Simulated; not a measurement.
# NbC/WS₂/TaN, plane by plane

A film of WS₂ between NbC and TaN, with empty space beyond the electrodes. The atoms were relaxed with PBE with D3(BJ) dispersion.

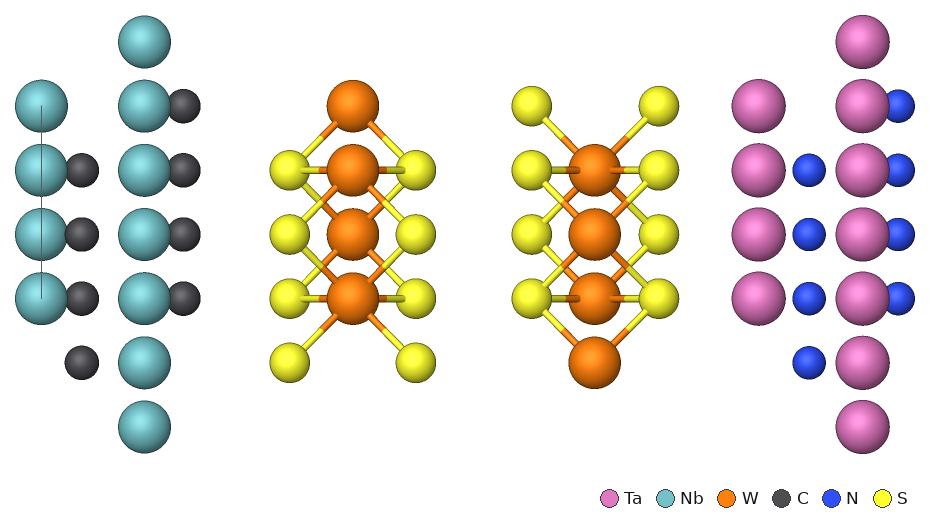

Left to right the picture shows four planes of NbC, six planes that each hold W or S, and four planes of TaN. From its first to its last plane the WS₂ film measures 9.15 Å. Next to it the electrodes' nearest planes stand 2.64 Å away on the left and 2.47 Å on the right. To share one net in the plane, the materials are stretched (+) or compressed (−) along the interface: WS₂ by +0.4 % and TaN by +1.8 %.

| plane | atoms | distance to the next (Å) |
| --- | --- | --- |
| 1 | 1 Nb | 1.00 |
| 2 | 1 C | 1.55 |
| 3 | 1 Nb | 0.96 |
| 4 | 1 C | 2.64 |
| 5 | 1 S | 1.57 |
| 6 | 1 W | 1.56 |
| 7 | 1 S | 2.87 |
| 8 | 1 S | 1.56 |
| 9 | 1 W | 1.59 |
| 10 | 1 S | 2.47 |
| 11 | 1 Ta | 1.25 |
| 12 | 1 N | 1.33 |
| 13 | 1 Ta | 0.88 |
| 14 | 1 N |  |

The run (relaxation of atoms, PBE+D3(BJ), TaNbWCS2N, 14 atoms, k-mesh 8×8×1, cutoff 420 eV) took 60 s on 4 threads of Arm Neoverse V1, shared host.
